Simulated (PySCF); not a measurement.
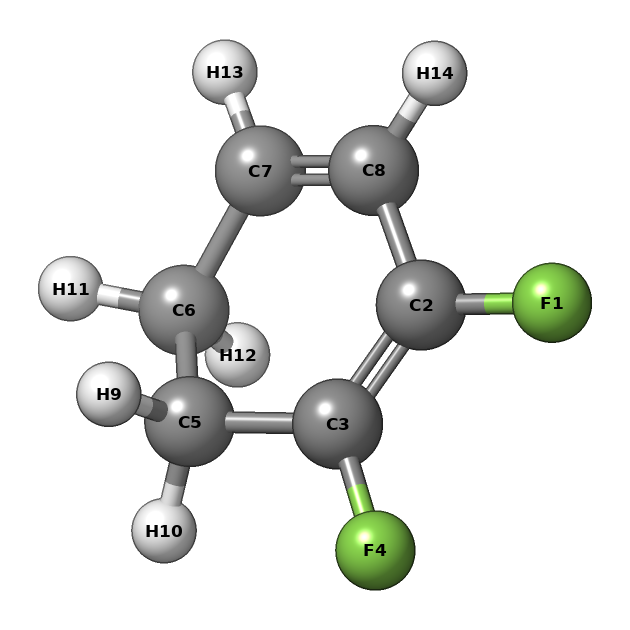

Computed geometry: GFN2-xTB optimisation. No frequency run is at hand to confirm it as a minimum. Method: B3LYP/pcJ-1 indirect spin-spin coupling, non-relativistic, gas phase (PySCF 2.14.0). Isotopes: 13C, 19F, 1H.

Give the spin–spin coupling constants of these pairs, with the number of bonds between them: F1/C2, C3/F4, F1/C8, F1/C3, C2/F4, F4/C5, F1/C7, F1/C5, F1/H14, F1/F4, F4/H10, F4/C8, F4/H9, F4/C6.

```csv
pair,bonds apart,J (Hz)
"F1, C2",1,−312.0
"C3, F4",1,−341.5
"F1, C8",2,30.5
"F1, C3",2,12.2
"C2, F4",2,11.2
"F4, C5",2,19.8
"F1, C7",3,2.8
"F1, C5",3,−2.4
"F1, H14",3,10.4
"F1, F4",3,10.8
"F4, H10",3,14.7
"F4, C8",3,−5.9
"F4, H9",3,−7.6
"F4, C6",3,5.0
```

Density functionals are unreliable for couplings to fluorine, so those rows may be far off.

Cost: the B3LYP/pcJ-1 indirect spin-spin coupling run behind this (14 atoms in its input) took 2.2 min (wall time) on one thread of Arm Neoverse N1, with a peak memory of 1.1 GiB. The host was shared, so the time is rough.
